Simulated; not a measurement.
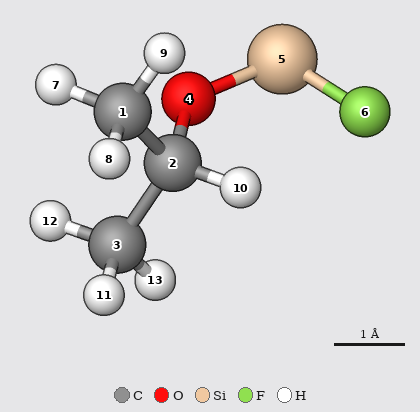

**Figure 1.** The structure (ball-and-stick view, seen at a tilt; atoms are numbered from 1 in the order of the input). Bond lengths as drawn: C–C 1.51 Å, C–H 1.09 to 1.10 Å, C–O 1.43 Å, F–Si 1.62 Å and O–Si 1.63 Å.

## Single-point calculation of C₃H₇FOSi (charge +1)

C₃H₇FOSi, charge +1, multiplicity 2, set up with UKS SVWN5/aug-cc-pVDZ.

The geometry comes from this level: PBE0-D4/def2-TZVP.

The input:
```yaml
crystal:
  periodic: [true, true, true]
  atoms:
    - {symbol: C, position_ang: [-0.331576, -1.118507, 0.904343]}
    - {symbol: C, position_ang: [0.126813, 0.053101, 0.064215]}
    - {symbol: C, position_ang: [0.459196, -0.343333, -1.357383]}
    - {symbol: O, position_ang: [-0.926033, 1.021749, 0.028256]}
    - {symbol: Si, position_ang: [-1.038831, 2.568320, 0.518056]}
    - {symbol: F, position_ang: [0.436965, 2.853441, 1.130585]}
    - {symbol: H, position_ang: [-1.227619, -1.568583, 0.470695]}
    - {symbol: H, position_ang: [0.450758, -1.879313, 0.952747]}
    - {symbol: H, position_ang: [-0.563254, -0.799614, 1.922212]}
    - {symbol: H, position_ang: [1.004642, 0.514363, 0.529235]}
    - {symbol: H, position_ang: [1.261613, -1.084467, -1.366679]}
    - {symbol: H, position_ang: [-0.417811, -0.774606, -1.845606]}
    - {symbol: H, position_ang: [0.785639, 0.522747, -1.935977]}
basis:
  gaussian: {orbitals: aug-cc-pVDZ, point_charges: [{charge: 1.00, position_ang: [5.134, 0.121, -0.535]}]}
total_charge: 1
magnetization: {spin_polarized: true, initial_magnetization: 1}
hamiltonian: {xc: {name: SVWN5}}
accuracy: high
output: {forces: true}
```

Machine: 4 threads of Intel Xeon @ 2.50GHz, 180 GiB of memory available, shared host.

Launch command:
```bash
dft run in.yaml --threads 4 --pin off --events-out ev --progress --plain --max-ram 11315MiB
```

Log:
```
Error: YAML parse error: error: line 2 column 3: crystal: missing field `lattice` (a structure is typed as `lattice` and `atoms`, a molecule's as `atoms` in Å alone, or read from a run's directory, `checkpoint`)
 --> <input>:2:3
  |
1 | crystal:
2 |   periodic: [true, true, true]
  |   ^ crystal: missing field `lattice` (a structure is typed as `lattice` and `atoms`, a molecule's as `atoms` in Å alone, or read from a run's directory, `checkpoint`)
3 |   atoms:
4 |     - {symbol: C, position_ang: [-0.331576, -1.118507, 0.904343]}
  |
```

Outcome:

- outcome: refused by the program

A setting was made wrong on purpose: periodic. The program refused the input: “YAML parse error: error: line 2 column 3: crystal: missing field `lattice` (a structure is typed as `lattice` and `atoms`, a molecule's as `atoms` in Å alone, or read from a run's directory, `checkpoint`) --> <input>:2:3 | 1 | crystal: 2 | periodic: [true, true, true] | ^ crystal: missing field `lattice` (a structure …”

Cost: the run behind this (13 atoms in its input) lasted 0.05 s of wall time on 4 threads of Intel Xeon at 2.5 GHz. The machine was shared, and the program was a development build.
